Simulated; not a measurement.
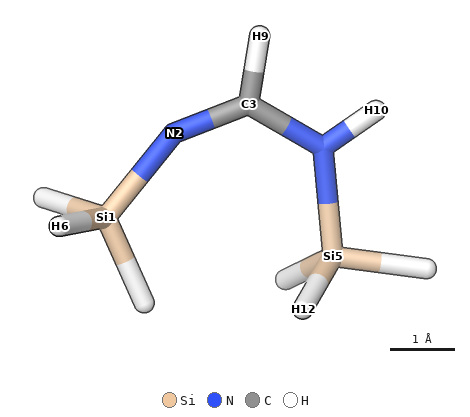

**Figure 1.** The structure (stick view, seen at a tilt; atoms are numbered from 1 in the order of the input). Bond lengths as drawn: C–H 1.10 Å, C–N 1.26 to 1.37 Å, H–N 1.01 Å, H–Si 1.48 to 1.50 Å and N–Si 1.70 to 1.75 Å.

# Single-point calculation of CH$_{8}$N$_{2}$Si$_{2}$ (charge −1)

The run: single-point calculation of CH$_{8}$N$_{2}$Si$_{2}$, charge −1, multiplicity 2. Method and program: UKS M06-2X/aug-pcseg-2.

The geometry comes from this level: PBE0-D4/def2-TZVP.

**Input**
```yaml
crystal:
  periodic: [false, false, false]
  atoms:
    - {symbol: Si, position_ang: [-1.972627, 0.640833, -0.086638]}
    - {symbol: N, position_ang: [-0.517883, 1.256717, 0.531237]}
    - {symbol: C, position_ang: [0.716475, 1.126962, 0.724784]}
    - {symbol: N, position_ang: [1.526000, 0.083559, 0.365977]}
    - {symbol: Si, position_ang: [1.037081, -1.370859, -0.475911]}
    - {symbol: H, position_ang: [-2.942063, 0.542028, 1.035718]}
    - {symbol: H, position_ang: [-2.487345, 1.604844, -1.094145]}
    - {symbol: H, position_ang: [-1.926243, -0.701177, -0.746104]}
    - {symbol: H, position_ang: [1.271768, 1.921439, 1.243937]}
    - {symbol: H, position_ang: [2.493464, 0.196664, 0.626705]}
    - {symbol: H, position_ang: [0.483843, -1.051482, -1.812767]}
    - {symbol: H, position_ang: [0.043844, -2.135714, 0.313854]}
    - {symbol: H, position_ang: [2.294183, -2.148413, -0.611946]}
basis:
  gaussian: {orbitals: aug-pcseg-2}
total_charge: -1
magnetization: {spin_polarized: true, initial_magnetization: 1}
hamiltonian: {xc: {name: M06-2X}}
output: {forces: true}
```

Run on 4 threads of Intel Xeon, 15 GiB of memory available, shared host.

Launched with:
```bash
dft run in.yaml --threads 4 --pin off --events-out ev --progress --plain --max-ram 10444MiB
```

**What the program printed**
```
Error: YAML parse error: error: line 21 column 19: hamiltonian.xc: no functional is named "M06-2X"; the names, which are not case-sensitive, are SVWN5, SPW92, PBE, PBE0, PBEsol, revPBE, revPBE0, RPBE, rPW86-PBE, HSE06, wPBEh, LC-wPBE, HISS, HF, BLYP, B3LYP, B3LYP5, BHLYP, CAM-B3LYP, r2SCAN, r2SCANh, r2SCAN0, r2SCAN50, B97, wB97, wB97X, wB97X-V, B97M-V, wB97M-V, B2PLYP, B2GP-PLYP, PBE0-DH, PBE-QIDH
  --> <input>:21:19
   |
19 | total_charge: -1
20 | magnetization: {spin_polarized: true, initial_magnetization: 1}
21 | hamiltonian: {xc: {name: M06-2X}}
   |                   ^ hamiltonian.xc: no functional is named "M06-2X"; the names, which are not case-sensitive, are SVWN5, SPW92, PBE, PBE0, PBEsol, revPBE, revPBE0, RPBE, rPW86-PBE, HSE06, wPBEh, LC-wPBE, HISS, HF, BLYP, B3LYP, B3LYP5, BHLYP, CAM-B3LYP, r2SCAN, r2SCANh, r2SCAN0, r2SCAN50, B97, wB97, wB97X, wB97X-V, B97M-V, wB97M-V, B2PLYP, B2GP-PLYP, PBE0-DH, PBE-QIDH
22 | output: {forces: true}
   |
```

**Outcome**

- outcome: refused by the program

The input was spoiled on purpose: method. The program refused the input: “YAML parse error: error: line 21 column 19: hamiltonian.xc: no functional is named "M06-2X" …”

Timing: the run behind this (13 atoms in its input) lasted 0.05 s of wall time on 4 threads of Intel Xeon 6975P-C. The machine was shared, so the time is rough. The program was a development build.
